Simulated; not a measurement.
Consider C₇H₁₆CuN₂P (Cu(nacnacMe)(PH3)).

Input file:

```
crystal:
  periodic: [false, false, false]
  atoms:
    - {symbol: Cu, position_ang: [-0.703412, -1.213607, 0.067343]}
    - {symbol: N, position_ang: [1.194440, -0.935547, -0.051732]}
    - {symbol: C, position_ang: [2.137781, -2.035245, -0.079785]}
    - {symbol: C, position_ang: [1.662789, 0.312239, -0.107173]}
    - {symbol: C, position_ang: [3.155756, 0.538110, -0.194585]}
    - {symbol: C, position_ang: [0.850562, 1.470642, -0.089720]}
    - {symbol: C, position_ang: [-0.556740, 1.601308, -0.025243]}
    - {symbol: C, position_ang: [-1.102429, 3.011962, -0.035753]}
    - {symbol: N, position_ang: [-1.405881, 0.574292, 0.039037]}
    - {symbol: C, position_ang: [-2.827660, 0.849713, 0.098260]}
    - {symbol: H, position_ang: [2.765110, -2.045356, -0.992834]}
    - {symbol: H, position_ang: [1.588156, -2.987000, -0.050446]}
    - {symbol: H, position_ang: [2.833138, -2.030088, 0.782968]}
    - {symbol: H, position_ang: [3.679539, 0.085897, 0.664430]}
    - {symbol: H, position_ang: [3.577217, 0.067424, -1.098971]}
    - {symbol: H, position_ang: [3.398917, 1.607712, -0.220678]}
    - {symbol: H, position_ang: [1.396869, 2.414430, -0.138635]}
    - {symbol: H, position_ang: [-0.294892, 3.754002, -0.069111]}
    - {symbol: H, position_ang: [-1.716542, 3.209816, 0.858845]}
    - {symbol: H, position_ang: [-1.758501, 3.178901, -0.906933]}
    - {symbol: H, position_ang: [-3.191924, 1.442500, -0.763619]}
    - {symbol: H, position_ang: [-3.121413, 1.404167, 1.011764]}
    - {symbol: H, position_ang: [-3.382194, -0.099483, 0.100194]}
    - {symbol: P, position_ang: [-1.763287, -3.059267, 0.230691]}
    - {symbol: H, position_ang: [-1.241155, -4.313828, -0.219440]}
    - {symbol: H, position_ang: [-3.057953, -3.272593, -0.339342]}
    - {symbol: H, position_ang: [-2.116303, -3.531104, 1.530468]}
basis:
  gaussian: {orbitals: def2-TZVP, fitting: {mean_field: def2-universal-jkfit}, initial_orbitals: start.molden}
hamiltonian: {xc: pbe0, dispersion: d4}
scf: {omitted_lower_state_checks: [starts]}
output: {orbitals: {seedname: orbitals}}
```

Command:

```sh
dft run in.yaml --threads 2 --pin off --events-out ev --progress --plain --max-ram 22528MiB --backend cuda --devices 0, --max-vram 18GiB
```

Geometry: r2SCAN-D4/def2-SVP.

Level of theory: RKS PBE0-D4/def2-TZVP.

Q: What will maps of the electron density and electron localisation function show?

A: C–N (1.33 Å): ρ at the midpoint is about 2.5 e/Å³; the ELF peaks at about 0.90 between the atoms: a covalent bond.
C–C (1.41 Å): ρ at the midpoint is about 2 e/Å³; the ELF peaks at about 0.95 between the atoms; localised, covalent bonding.
Cu–N (1.92 Å): ρ at the midpoint is about 0.7 e/Å³; the ELF peaks at about 0.90 in the valence shell of N, 0.6 Å from its nucleus, and is about 0.20 at the midpoint.
Cu–P (2.13 Å): the density is about 0.67 e/Å³ at the midpoint; the ELF peaks at about 0.85 between the atoms.

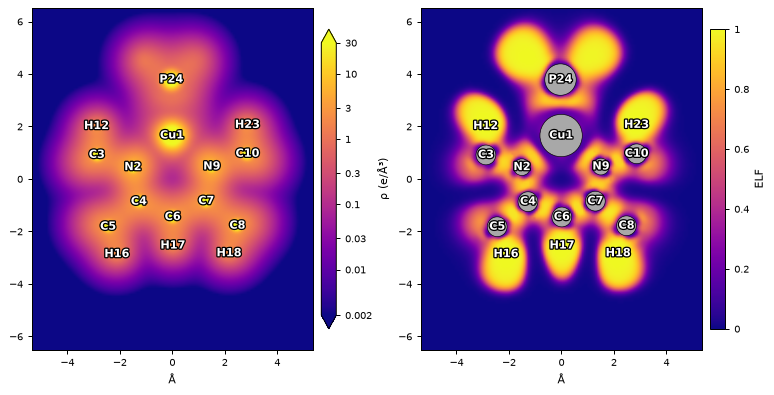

Computed electron density and electron localisation function on the plane of atoms C7, C8 and H18, in this order. Grey discs cover the atomic cores in the ELF map. 

The PBE0-D4/def2-TZVP single point behind this (27 atoms in its input) needed 3.2 s of wall time on one NVIDIA H100 GPU, with 2 threads of AMD EPYC 7R13. The host and GPU were shared, so the time is rough. The program was a development build.
